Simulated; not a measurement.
# Bands of 1T-CdI₂ 4 layers along high-symmetry lines in an electric field

1T-CdI₂ 4 layers; a = 4.243 Å in the plane. Calculated with the PBE functional (a plane-wave cutoff of 420 eV and 12 × 12 × 1 k-points). The field stands at right angles to the layer. Each panel has its zero at its own valence-band top.

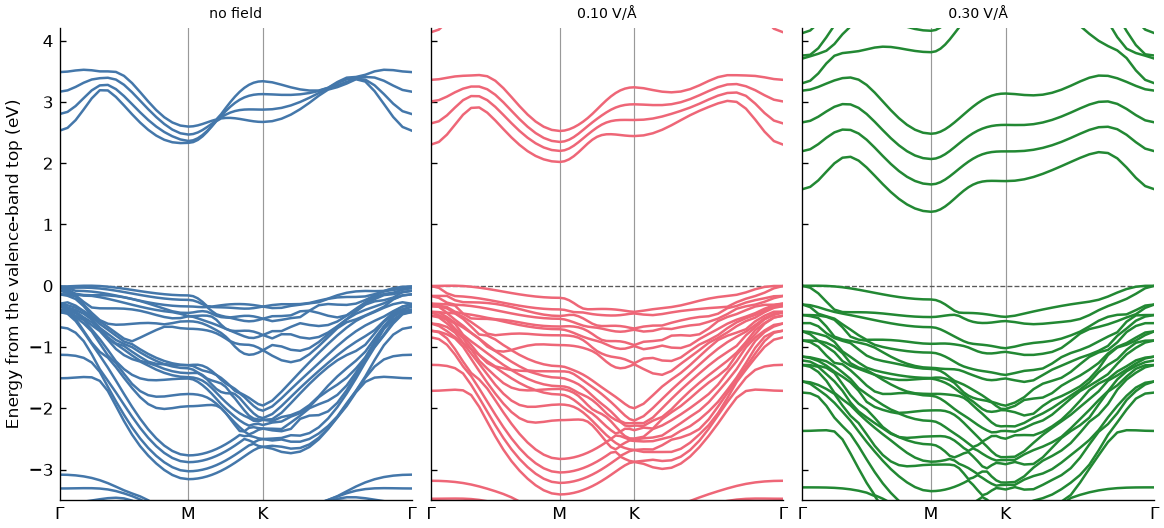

| field | gap on the path (eV) | smallest vertical gap (eV) | valence top | conduction bottom |
| --- | --- | --- | --- | --- |
| no field | 2.33 | 2.48 | between Γ and M (about 25 % of the way from Γ) | between M and Γ (about 6 % of the way from M) |
| 0.10 V/Å | 2.02 | 2.22 | between Γ and M (about 13 % of the way from Γ) | M |
| 0.30 V/Å | 1.21 | 1.43 | Γ | M |

The gap on this path is largest with no field, 2.33 eV, and smallest with 0.30 V/Å, 1.21 eV. PBE as a rule gives too small a gap, so the measured one is probably larger. Spin–orbit coupling is left out.

What the underlying runs cost (PBE-D3(BJ), CdI2, 12 atoms, k-mesh 12×12×1, cutoff 420 eV), all on 4 threads of Intel Xeon Platinum 8488C (Sapphire Rapids), shared host:

| run | runs | wall time |
| --- | --- | --- |
| SCF, bands and DOS | 1 | 87 s |
| SCF and bands | 2 | 89 to 91 s each |
